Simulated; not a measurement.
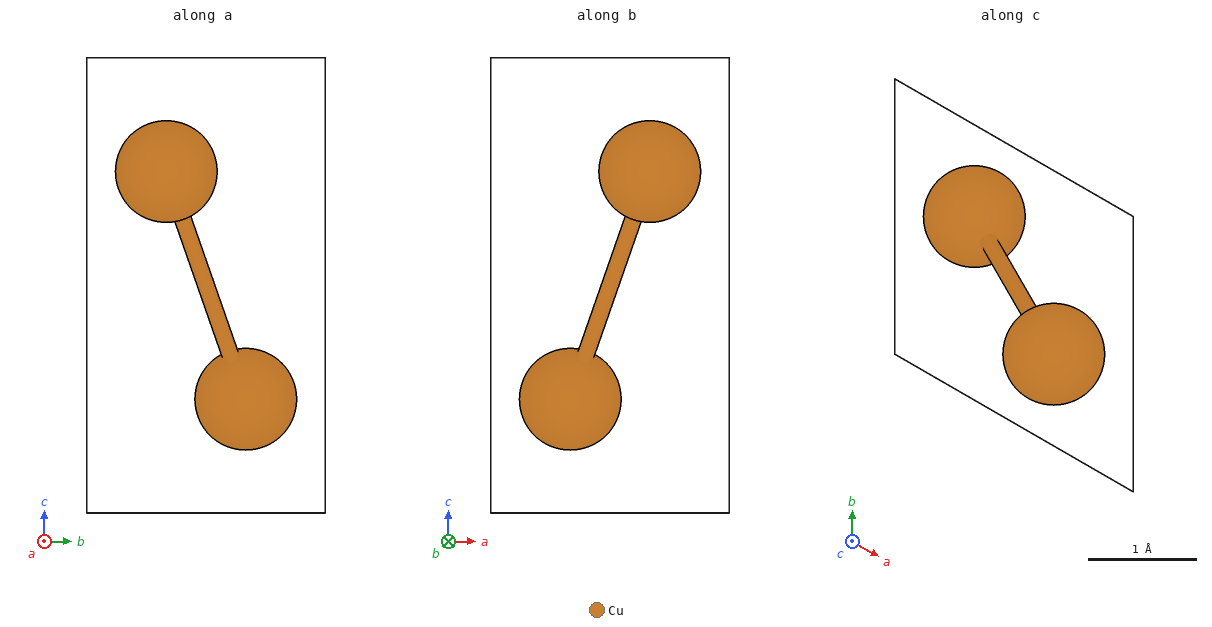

Drawn in the ball-and-stick manner and seen along the a axis, along the b axis and along the c axis. The conventional unit cell is drawn as a box.

Lattice parameters: a = 2.5563 Å, b = 2.5563 Å, c = 4.2272 Å, α = 90.000°, β = 90.000°, γ = 120.000°.

Transcribe the picture into a CIF with its space group and independent sites.

```cif
data_structure
_symmetry_space_group_name_H-M 'P 63/m m c'
_symmetry_Int_Tables_number 194
_cell_length_a 2.5563
_cell_length_b 2.5563
_cell_length_c 4.2272
_cell_angle_alpha 90.000
_cell_angle_beta 90.000
_cell_angle_gamma 120.000
_cell_volume 23.92
loop_
_atom_site_label
_atom_site_type_symbol
_atom_site_symmetry_multiplicity
_atom_site_Wyckoff_symbol
_atom_site_fract_x
_atom_site_fract_y
_atom_site_fract_z
_atom_site_occupancy
Cu1 Cu 2 c 0.3333 0.6667 0.2500 1
```

The model was built from a structure type filled with this element by a generator (whether the element takes this form wasn't checked). Earlier steps of the study may have refined or changed the cell and positions. It was run through an electronic-structure code as a DFT input.

The run behind this (2 atoms in its input) took 40 s on one thread of Arm Neoverse V1, with a peak memory of 0.61 GiB. The command was `dft run input.yaml --threads 1 --pin off --max-ram 2048MiB --backend cpu --events-out ev --progress --plain --runs-dir out`. The host was shared with other jobs. The program was a development build.
